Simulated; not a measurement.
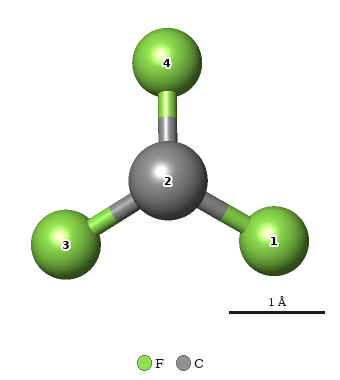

Fig. 1: The structure (ball-and-stick view, seen on its broad side; atoms are numbered from 1 in the order of the input). Bond lengths as drawn: C–F 1.33 Å.

## Frequency calculation, with input and output: CF$_{3}$

- system: CF$_{3}$, multiplicity 2, SMILES F[C](F)F
- method: MP2/6-31G*, UHF

The geometry was optimised with MP2/6-31G*. Figures and captions count atoms from 1; the log counts them from 0 in places.

Input:
```yaml
crystal:
  periodic: [false, false, false]
  atoms:
    - {symbol: F, position_ang: [-1.240658, 0.025360, 0.269598]}
    - {symbol: C, position_ang: [-0.040452, -0.060872, -0.293721]}
    - {symbol: F, position_ang: [0.666190, -1.056095, 0.231108]}
    - {symbol: F, position_ang: [0.614920, 1.091606, -0.206886]}
basis:
  gaussian:
    orbitals: "6-31G*"
magnetization:
  spin_polarized: true
  initial_magnetization: 1
correlation:
  method: mp2
phonons:
  temperatures: {t_min: 298.15, t_max: 298.15, t_step: 1}
```

Command:
```bash
dft run in.yaml --threads 1 --pin off --max-ram 3480MiB --events-out events.jsonl --progress --plain --runs-dir runs
```

Log:
```
Functional definition: HF
  name "HF"
  exchange = exact_x
  correlation = 0
these checks for a lower state are left out or cut short: cluster_reference
577 factors; integrals over basis functions are off by at most 1.6e-4 eV
mean field evaluation 1: about -9143.3997 eV, gradient 2.7e1 eV
mean field evaluation 2: about -9143.4493 eV, gradient 2.7e1 eV
mean field evaluation 4: about -9146.4278 eV, gradient 2.9e0 eV
mean field evaluation 8: about -9146.5251 eV, gradient 1.8e-1 eV
mean field -9146.52567353 eV, -336.1286187643 hartree, gradient 3.3e-6 eV, S^2 0.753934; 0 other end points of the search recorded, 0 dependent functions left out
4 core orbitals not correlated: weight in the atoms' cores, before any rotation towards them, 1.000 or more for the frozen orbitals, at most 0.000 for the correlated occupied ones
reference -9146.52567353 eV, -336.1286187643 hartree; 13, 12 occupied and 43, 44 virtual orbitals, 577 factors
second order -16.74716412 eV of doubles, -0.00000000 eV of singles
the calculation of the forces begins
mean field evaluation 16: about -9146.4372 eV, gradient 3.4e-1 eV
these checks for a lower state are left out or cut short: starts, cluster_reference, orbital_swaps, neighbouring_geometries, increment
577 factors; integrals over basis functions are off by at most 1.6e-4 eV
mean field -9146.52930640 eV, -336.1287522700 hartree, gradient 1.8e-6 eV, S^2 0.753928; 0 other end points of the search recorded, 0 dependent functions left out
[... from here on the field's lines of each further geometry are left out, up to the last ...]
4 core orbitals not correlated: weight in the atoms' cores, before any rotation towards them, 1.000 or more for the frozen orbitals, at most 0.000 for the correlated occupied ones
reference -9146.52457887 eV, -336.1285785363 hartree; 13, 12 occupied and 43, 44 virtual orbitals, 577 factors
second order -16.74823291 eV of doubles, -0.00000000 eV of singles
the calculation of the forces begins
these checks for a lower state are left out or cut short: starts, cluster_reference, orbital_swaps, neighbouring_geometries, increment
577 factors; integrals over basis functions are off by at most 1.6e-4 eV
mean field evaluation 128: about -9146.5267 eV, gradient 4.2e-5 eV
mean field -9146.52670868 eV, -336.1286568057 hartree, gradient 2.1e-6 eV, S^2 0.753932; 0 other end points of the search recorded, 0 dependent functions left out
4 core orbitals not correlated: weight in the atoms' cores, before any rotation towards them, 1.000 or more for the frozen orbitals, at most 0.000 for the correlated occupied ones
reference -9146.52670868 eV, -336.1286568057 hartree; 13, 12 occupied and 43, 44 virtual orbitals, 577 factors
second order -16.74610350 eV of doubles, -0.00000000 eV of singles
the calculation of the forces begins
Total energy: -9163.27283764 eV, -336.7440656939 hartree
Atom 0 at    -1.240658     0.025360     0.269598 Å, force    -0.000046    -0.000027    -0.000082 eV/Å
Atom 1 at    -0.040452    -0.060872    -0.293721 Å, force     0.000022     0.000076     0.000255 eV/Å
Atom 2 at     0.666190    -1.056095     0.231108 Å, force     0.000013    -0.000056    -0.000075 eV/Å
Atom 3 at     0.614920     1.091606    -0.206886 Å, force     0.000012     0.000007    -0.000097 eV/Å
Dipole moment:    -0.009982    -0.015023    -0.072492 e Å
Vibrations: 502.36 502.37 703.69 1124.08 1314.22 1314.22 cm⁻¹, zero-point energy 0.338535 eV
Checks for a lower state left out: cluster_reference
```

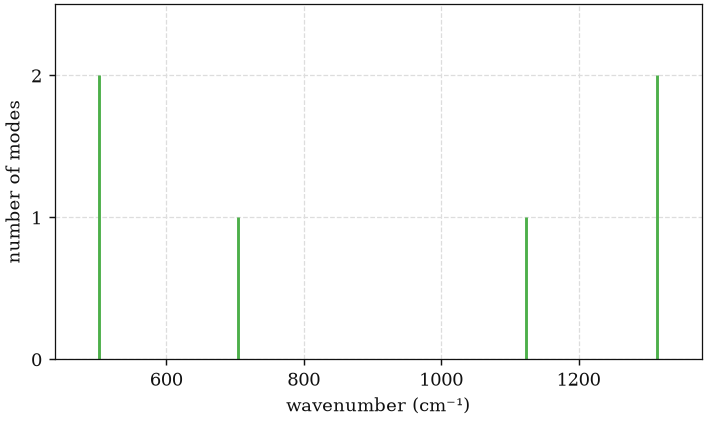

Fig. 2: Harmonic vibrational wavenumbers from the force constants; neighbouring modes closer than 4 cm⁻¹ are counted in one stick. 6 modes from 502 to 1314 cm⁻¹, none imaginary.

Results in brief:

| quantity | value |
| --- | --- |
| outcome | converged |
| total energy | −336.744066 hartree |
| SCF energy | −336.128619 hartree |
| MP2 energy | −336.744066 hartree |
| correlation energy | −0.615447 hartree |
| basis functions | 60 |
| largest force | 0.000 eV/Å |
| ⟨S²⟩ | 0.754 |
| SCF solution under orbital rotations | stable |
| zero-point energy | 0.012441 hartree |
| wavenumbers, lowest and highest | 502 and 1314 cm⁻¹ |
| hardware | 1 thread of Arm Neoverse N1, 16 GiB of memory available, shared host |
| wall time | 32 s |
| peak memory | 0.12 GiB |
